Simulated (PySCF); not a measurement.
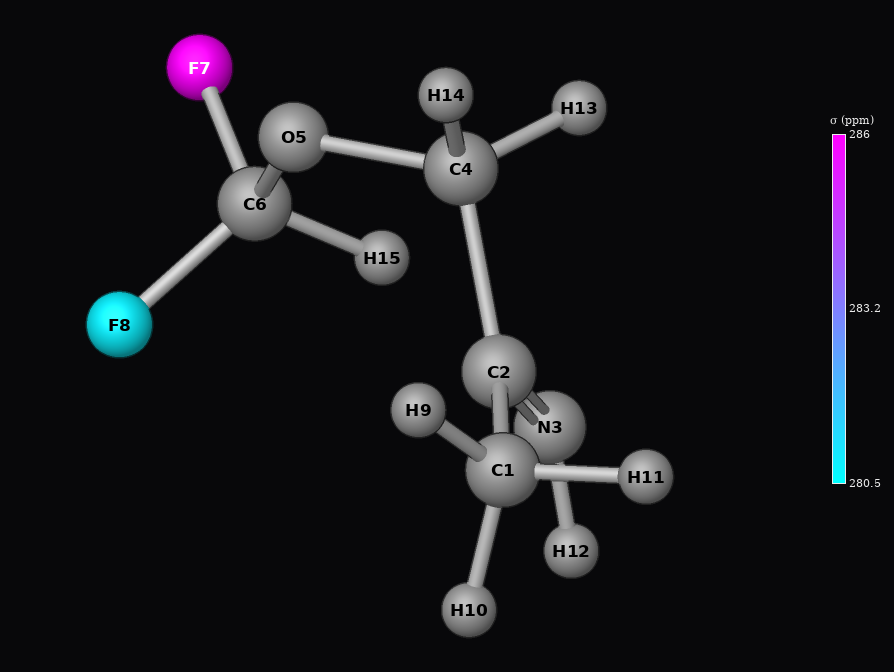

Atoms are coloured by their isotropic NMR shieldings (F only, the others grey). Geometry: a frame of a GFN2-xTB molecular-dynamics simulation, not a minimum. Level of theory: GIAO PBE0/pcSseg-1 NMR shielding, non-relativistic, gas phase (PySCF 2.14.0).

List the isotropic NMR shieldings of the F atoms.

| atom | σ (ppm) |
| --- | --- |
| F7 | 286.0 |
| F8 | 280.8 |

Timing: the PBE0/pcSseg-1 NMR shielding run behind this (15 atoms in its input) took 55 s of wall time on one thread (processor not recorded).
